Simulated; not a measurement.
Run report: SnH$_{4}$ClO$_{2}$F, nudged elastic band

- system: SnH$_{4}$ClO$_{2}$F
- method: RKS PBE0/def2-SVP

One setting was made poor on purpose. It belongs to a series of runs on one base structure; here: band between the two ends.

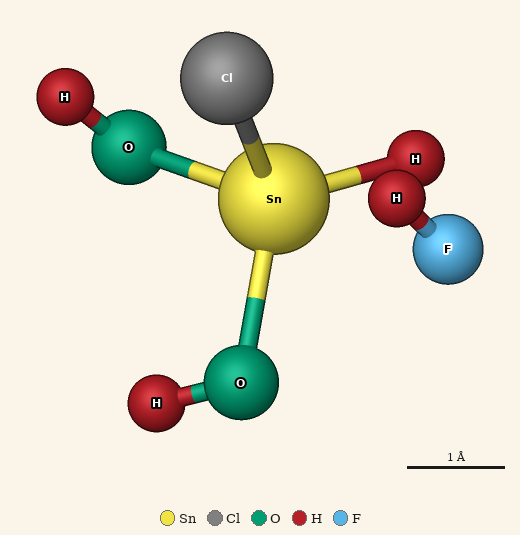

**Figure 1.** The input geometry (ball-and-stick view, seen at a tilt). Sticks mark near contacts. Bond lengths as drawn: Cl–Sn 2.40 Å, F–H 0.94 Å, H–O 0.96 to 0.97 Å, H–Sn 1.69 Å and O–Sn 1.96 to 1.98 Å.

### Summary

```tsv
quantity	value
outcome	converged
highest image above the start	0.439 eV
highest image above the end	0.153 eV
hardware	2 threads of Intel Xeon (Sapphire Rapids), 64 GiB of memory available, shared host
wall time	3.4 min (CPU time 6.5 min)
peak memory	0.28 GiB
```

A deliberately poor setting: few images. Whether the highest image is a saddle point, and of what order, was not checked.

### The input
```yaml
crystal:
  periodic: [false, false, false]
  atoms:
    - { symbol: Sn, position_ang: [-0.038439, 0.034789, -0.02866] }
    - { symbol: Cl, position_ang: [-0.113275, -0.137584, 2.361725] }
    - { symbol: O, position_ang: [1.806794, -0.262816, -0.634565] }
    - { symbol: H, position_ang: [1.889112, -1.185277, -0.911919] }
    - { symbol: H, position_ang: [-0.85115, 1.385988, -0.636391] }
    - { symbol: O, position_ang: [-0.97541, -1.62269, -0.564187] }
    - { symbol: H, position_ang: [-1.154085, -2.199869, 0.188] }
    - { symbol: F, position_ang: [1.224863, 2.103289, 1.093753] }
    - { symbol: H, position_ang: [1.079591, 1.666871, 1.909646] }
basis:
  gaussian: { orbitals: def2-SVP }
hamiltonian:
  xc: pbe0
neb:
  order_check: false
  images: 3
  f_tol: 0.05
  max_iterations: 60
  climbing: false
  final_atoms:
    - { symbol: Sn, position_ang: [0.33698643, 0.22760253, -0.45037862] }
    - { symbol: Cl, position_ang: [-0.99904879, 0.42169737, 2.84561335] }
    - { symbol: O, position_ang: [1.70086122, -0.18725102, -1.78763322] }
    - { symbol: H, position_ang: [2.16769965, -1.00632491, -1.57925134] }
    - { symbol: H, position_ang: [-0.68673754, 1.46044944, -0.99307821] }
    - { symbol: O, position_ang: [-0.35227101, -1.48569062, 0.1995454] }
    - { symbol: H, position_ang: [-0.77200963, -1.36217365, 1.06553098] }
    - { symbol: F, position_ang: [1.29663861, 0.95168027, 1.1227026] }
    - { symbol: H, position_ang: [0.17588206, 0.76271158, 2.35435106] }
  initial_path:
    images:
      - { positions_ang: [[-0.038439, 0.034789, -0.02866], [-0.113275, -0.137584, 2.361725], [1.806794, -0.262816, -0.634565], [1.889112, -1.185277, -0.911919], [-0.85115, 1.385988, -0.636391], [-0.97541, -1.62269, -0.564187], [-1.154085, -2.199869, 0.188], [1.224863, 2.103289, 1.093753], [1.079591, 1.666871, 1.909646]] }
      - { positions_ang: [[-0.02118148, 0.01621782, -0.01236646], [-0.04012767, -0.04912742, 2.56254501], [1.82111095, -0.14421392, -0.65387248], [2.01626603, -1.08345475, -0.84570251], [-0.83611408, 1.40021344, -0.61122154], [-0.9612192, -1.61369127, -0.58813122], [-1.27430215, -2.12756752, 0.18063952], [1.19008224, 1.90953799, 0.87027317], [0.97348636, 1.47478662, 1.87523851]] }
      - { positions_ang: [[-0.00392397, -0.00235337, 0.00392708], [0.03301966, 0.03932917, 2.76336502], [1.8354279, -0.02561184, -0.67317996], [2.14342005, -0.9816325, -0.77948603], [-0.82107816, 1.41443889, -0.58605207], [-0.94702839, -1.60469254, -0.61207545], [-1.39451931, -2.05526604, 0.17327904], [1.15530148, 1.71578699, 0.64679334], [0.86738173, 1.28270224, 1.84083102]] }
      - { positions_ang: [[0.16653123, 0.11262458, -0.22322577], [-0.48301456, 0.23051327, 2.80448918], [1.76814456, -0.10643143, -1.23040659], [2.15555985, -0.9939787, -1.17936869], [-0.75390785, 1.43744416, -0.78956514], [-0.6496497, -1.54519158, -0.20626502], [-1.08326447, -1.70871984, 0.61940501], [1.22597004, 1.33373363, 0.88474797], [0.52163189, 1.02270691, 2.09759104]] }
      - { positions_ang: [[0.33698643, 0.22760253, -0.45037862], [-0.99904879, 0.42169737, 2.84561335], [1.70086122, -0.18725102, -1.78763322], [2.16769965, -1.00632491, -1.57925134], [-0.68673754, 1.46044944, -0.99307821], [-0.35227101, -1.48569062, 0.1995454], [-0.77200963, -1.36217365, 1.06553098], [1.29663861, 0.95168027, 1.1227026], [0.17588206, 0.76271158, 2.35435106]] }
```

Run as:
```bash
dft run input.yaml --threads 2 --pin off --max-ram 3072MiB --backend cpu --events-out ev --progress --plain --runs-dir out
```

### Output
```
Engine: dft, x86_64-unknown-linux-gnu
Functional definition: PBE0
  parameter a = 0.25
  parameter kappa = 0.804
  parameter beta = 0.06672455060314922
  exchange = (1 - a)*pbe_x(kappa = kappa, mu = beta*pi^2/3) + a*exact_x
  correlation = pbe_c(beta = beta)
1174 factors; integrals over basis functions are off by at most 3.1e-4 eV
mean field evaluation 1: about -25201.9997 eV, gradient 7.3e1 eV
mean field evaluation 2: about -25173.8552 eV, gradient 1.4e2 eV
mean field evaluation 4: about -25211.4963 eV, gradient 6.5e0 eV
mean field evaluation 8: about -25211.6131 eV, gradient 2.3e-1 eV
mean field evaluation 16: about -25211.6132 eV, gradient 2.8e-5 eV
mean field -25211.61321537 eV, -926.5096966195 hartree, gradient 2.8e-5 eV, S^2 0.000000; 0 other end points of the search recorded, 0 dependent functions left out
the calculation of the forces begins
reference -25211.61324418 eV, -926.5096976785 hartree; 34, 34 occupied and 72, 72 virtual orbitals, 1174 factors
1176 factors; integrals over basis functions are off by at most 1.1e-3 eV
mean field evaluation 32: about -25211.3269 eV, gradient 1.1e-5 eV
mean field -25211.32687119 eV, -926.4991736653 hartree, gradient 1.1e-5 eV, S^2 0.000000; 0 other end points of the search recorded, 0 dependent functions left out
[... from here on the field's lines of each further geometry are left out, up to the last ...]
NEB iter   1: max|band force component| = 5.015e0 eV/Å  barrier→ = 2.1010 eV  barrier← = 1.8147 eV  Δτ_max = 0.1973 Å  (138 SCF iters)
NEB iter   2: max|band force component| = 3.023e0 eV/Å  barrier→ = 1.3463 eV  barrier← = 1.0600 eV  Δτ_max = 0.1628 Å  (92 SCF iters)
NEB iter   3: max|band force component| = 1.406e0 eV/Å  barrier→ = 1.0535 eV  barrier← = 0.7671 eV  Δτ_max = 0.2000 Å  (93 SCF iters)
NEB iter   4: max|band force component| = 5.522e-1 eV/Å  barrier→ = 0.8038 eV  barrier← = 0.5175 eV  Δτ_max = 0.1968 Å  (93 SCF iters)
NEB iter   5: max|band force component| = 4.465e-1 eV/Å  barrier→ = 0.7156 eV  barrier← = 0.4292 eV  Δτ_max = 0.1066 Å  (94 SCF iters)
NEB iter   6: max|band force component| = 1.721e-1 eV/Å  barrier→ = 0.6918 eV  barrier← = 0.4054 eV  Δτ_max = 0.0763 Å  (92 SCF iters)
NEB iter   7: max|band force component| = 1.133e-1 eV/Å  barrier→ = 0.6829 eV  barrier← = 0.3965 eV  Δτ_max = 0.0892 Å  (93 SCF iters)
NEB iter   8: max|band force component| = 1.240e-1 eV/Å  barrier→ = 0.6714 eV  barrier← = 0.3850 eV  Δτ_max = 0.0449 Å  (93 SCF iters)
NEB iter   9: max|band force component| = 1.035e-1 eV/Å  barrier→ = 0.6690 eV  barrier← = 0.3827 eV  Δτ_max = 0.0448 Å  (95 SCF iters)
NEB iter  10: max|band force component| = 1.605e-1 eV/Å  barrier→ = 0.6617 eV  barrier← = 0.3753 eV  Δτ_max = 0.0224 Å  (93 SCF iters)
NEB iter  11: max|band force component| = 1.755e-1 eV/Å  barrier→ = 0.6512 eV  barrier← = 0.3649 eV  Δτ_max = 0.0224 Å  (97 SCF iters)
NEB iter  12: max|band force component| = 1.715e-1 eV/Å  barrier→ = 0.6411 eV  barrier← = 0.3547 eV  Δτ_max = 0.0448 Å  (97 SCF iters)
NEB iter  13: max|band force component| = 1.953e-1 eV/Å  barrier→ = 0.6102 eV  barrier← = 0.3239 eV  Δτ_max = 0.0448 Å  (93 SCF iters)
NEB iter  14: max|band force component| = 2.799e-1 eV/Å  barrier→ = 0.5738 eV  barrier← = 0.2874 eV  Δτ_max = 0.0224 Å  (91 SCF iters)
NEB iter  15: max|band force component| = 2.727e-1 eV/Å  barrier→ = 0.5500 eV  barrier← = 0.2636 eV  Δτ_max = 0.0224 Å  (89 SCF iters)
NEB iter  16: max|band force component| = 2.526e-1 eV/Å  barrier→ = 0.5245 eV  barrier← = 0.2382 eV  Δτ_max = 0.0224 Å  (89 SCF iters)
NEB iter  17: max|band force component| = 2.664e-1 eV/Å  barrier→ = 0.5028 eV  barrier← = 0.2164 eV  Δτ_max = 0.0448 Å  (90 SCF iters)
NEB iter  18: max|band force component| = 2.375e-1 eV/Å  barrier→ = 0.4672 eV  barrier← = 0.1809 eV  Δτ_max = 0.0897 Å  (89 SCF iters)
NEB iter  19: max|band force component| = 1.761e-1 eV/Å  barrier→ = 0.4691 eV  barrier← = 0.1828 eV  Δτ_max = 0.0895 Å  (96 SCF iters)
NEB iter  20: max|band force component| = 1.529e-1 eV/Å  barrier→ = 0.4695 eV  barrier← = 0.1831 eV  Δτ_max = 0.0895 Å  (95 SCF iters)
NEB iter  21: max|band force component| = 5.019e-1 eV/Å  barrier→ = 0.4667 eV  barrier← = 0.1803 eV  Δτ_max = 0.0447 Å  (92 SCF iters)
NEB iter  22: max|band force component| = 1.151e-1 eV/Å  barrier→ = 0.4623 eV  barrier← = 0.1760 eV  Δτ_max = 0.0892 Å  (94 SCF iters)
NEB iter  23: max|band force component| = 6.903e-2 eV/Å  barrier→ = 0.4528 eV  barrier← = 0.1665 eV  Δτ_max = 0.0891 Å  (96 SCF iters)
NEB iter  24: max|band force component| = 7.264e-2 eV/Å  barrier→ = 0.4447 eV  barrier← = 0.1584 eV  Δτ_max = 0.0447 Å  (93 SCF iters)
NEB iter  25: max|band force component| = 2.402e-1 eV/Å  barrier→ = 0.4412 eV  barrier← = 0.1548 eV  Δτ_max = 0.0224 Å  (95 SCF iters)
the calculation of the forces begins
reference -25211.27384048 eV, -926.4972248223 hartree; 34, 34 occupied and 72, 72 virtual orbitals, 1174 factors
1176 factors; integrals over basis functions are off by at most 1.0e-3 eV
mean field evaluation 640: about -25211.1220 eV, gradient 2.4e-1 eV
mean field -25211.17394419 eV, -926.4935537016 hartree, gradient 1.3e-5 eV, S^2 0.000000; 1 other end points of the search recorded, 0 dependent functions left out
the calculation of the forces begins
reference -25211.17397294 eV, -926.4935547581 hartree; 34, 34 occupied and 72, 72 virtual orbitals, 1176 factors
NEB iter  26: max|band force component| = 3.396e-2 eV/Å  barrier→ = 0.4393 eV  barrier← = 0.1529 eV  Δτ_max = 0.0000 Å  (176 SCF iters)
```

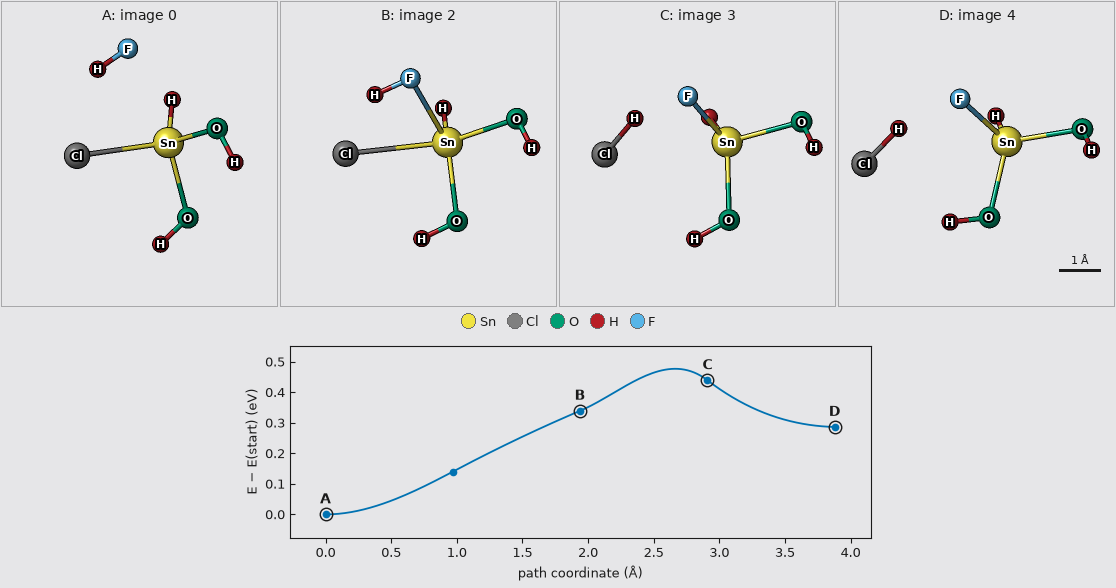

**Figure 2.** Images of the last band (counted from 0; ball-and-stick, seen on its broad side) above the energy along the path; the line is a cubic interpolation that uses the forces. The highest image is number 3, 0.439 eV above the start and 0.153 eV above the end; the end lies 0.286 eV above the start. The path is 3.88 Å long. The band converged in 26 iterations.

```
Total energy: -25211.17397294 eV, -926.4935547581 hartree
Atom 0 at     0.264814     0.215023    -0.242073 Å, force     0.095862     0.016703    -0.070025 eV/Å
Atom 1 at    -0.931525     0.679991     2.497393 Å, force    -0.007717     0.028227     0.132123 eV/Å
Atom 2 at     1.673932    -0.062688    -1.568040 Å, force    -0.005793    -0.053015    -0.097119 eV/Å
Atom 3 at     2.024054    -0.956479    -1.457022 Å, force     0.064880     0.014180    -0.086839 eV/Å
Atom 4 at    -0.805076     1.448633    -0.678190 Å, force     0.028582    -0.001057    -0.022095 eV/Å
Atom 5 at    -0.267658    -1.651781     0.049925 Å, force     0.028991     0.051317     0.061759 eV/Å
Atom 6 at    -0.915876    -1.783095     0.753162 Å, force     0.038298     0.115589     0.069049 eV/Å
Atom 7 at     1.449285     0.935622     1.228299 Å, force    -0.039161    -0.081701    -0.070410 eV/Å
Atom 8 at     0.376053     0.957476     2.193950 Å, force    -0.203943    -0.090242     0.083556 eV/Å
Dipole moment:    -0.329772    -0.077729    -0.067094 e Å
this run last wrote the band of iteration 26 to [file]
```

### The last band as extended XYZ (Å, eV, eV/Å)
```
9
Properties=species:S:1:pos:R:3:forces:R:3 image=0 energy=-25211.61322
Sn   -0.0384    0.0348   -0.0287   -0.0069   0.0099   0.0085
Cl   -0.1133   -0.1376    2.3617    0.0005  -0.0016  -0.0040
O     1.8068   -0.2628   -0.6346   -0.0062  -0.0129   0.0024
H     1.8891   -1.1853   -0.9119    0.0122   0.0035  -0.0048
H    -0.8511    1.3860   -0.6364   -0.0010  -0.0014  -0.0007
O    -0.9754   -1.6227   -0.5642   -0.0011   0.0002  -0.0045
H    -1.1541   -2.1999    0.1880    0.0022   0.0015   0.0035
F     1.2249    2.1033    1.0938   -0.0011  -0.0056   0.0106
H     1.0796    1.6669    1.9096    0.0014   0.0064  -0.0110
9
Properties=species:S:1:pos:R:3:forces:R:3 image=1 energy=-25211.47312
Sn   -0.0165    0.0950   -0.0865   -0.0065  -0.0115   0.0094
Cl   -0.5818    0.1043    2.2849    0.0769  -0.0736   0.0258
O     1.7714   -0.1174   -0.8758    0.0181  -0.0367   0.0833
H     1.8979   -1.0510   -1.0936   -0.0089  -0.0212   0.0305
H    -0.8623    1.3989   -0.7631   -0.0033  -0.0079   0.0150
O    -0.6811   -1.7456   -0.3674   -0.0607   0.0015  -0.0708
H    -1.0722   -2.0690    0.4546   -0.0313  -0.0273  -0.0520
F     1.4307    1.7295    1.2234   -0.0218   0.1131  -0.0252
H     0.9818    1.4379    2.0009    0.0376   0.0637  -0.0160
9
Properties=species:S:1:pos:R:3:forces:R:3 image=2 energy=-25211.27381
Sn    0.0259    0.1606   -0.1348   -0.0673  -0.0065   0.0383
Cl   -0.9147    0.3820    2.2016    0.0109  -0.0597  -0.0590
O     1.6630   -0.0023   -1.2184   -0.0160  -0.0042   0.0823
H     1.9664   -0.9199   -1.2313   -0.0093   0.0203   0.0420
H    -0.8420    1.4500   -0.8110   -0.0072   0.0025  -0.0284
O    -0.4301   -1.7544   -0.1151   -0.0342  -0.0469  -0.0719
H    -0.9563   -1.9474    0.6721   -0.0202  -0.0146   0.0033
F     1.5120    1.2584    1.3620    0.0272   0.0716   0.0222
H     0.8438    1.1558    2.0524    0.1160   0.0376  -0.0288
9
Properties=species:S:1:pos:R:3:forces:R:3 image=3 energy=-25211.17394
Sn    0.2648    0.2150   -0.2421    0.0959   0.0167  -0.0700
Cl   -0.9315    0.6800    2.4974   -0.0077   0.0282   0.1321
O     1.6739   -0.0627   -1.5680   -0.0058  -0.0530  -0.0971
H     2.0241   -0.9565   -1.4570    0.0649   0.0142  -0.0868
H    -0.8051    1.4486   -0.6782    0.0286  -0.0011  -0.0221
O    -0.2677   -1.6518    0.0499    0.0290   0.0513   0.0618
H    -0.9159   -1.7831    0.7532    0.0383   0.1156   0.0690
F     1.4493    0.9356    1.2283   -0.0392  -0.0817  -0.0704
H     0.3761    0.9575    2.1940   -0.2039  -0.0902   0.0836
9
Properties=species:S:1:pos:R:3:forces:R:3 image=4 energy=-25211.32687
Sn    0.3370    0.2276   -0.4504    0.0031  -0.0027  -0.0039
Cl   -0.9990    0.4217    2.8456   -0.0098  -0.0035   0.0044
O     1.7009   -0.1873   -1.7876   -0.0038   0.0023   0.0051
H     2.1677   -1.0063   -1.5793    0.0081  -0.0077  -0.0042
H    -0.6867    1.4604   -0.9931   -0.0046   0.0036  -0.0040
O    -0.3523   -1.4857    0.1995   -0.0045   0.0028  -0.0065
H    -0.7720   -1.3622    1.0655    0.0059   0.0057   0.0079
F     1.2966    0.9517    1.1227   -0.0042   0.0025   0.0001
H     0.1759    0.7627    2.3544    0.0098  -0.0029   0.0010
```
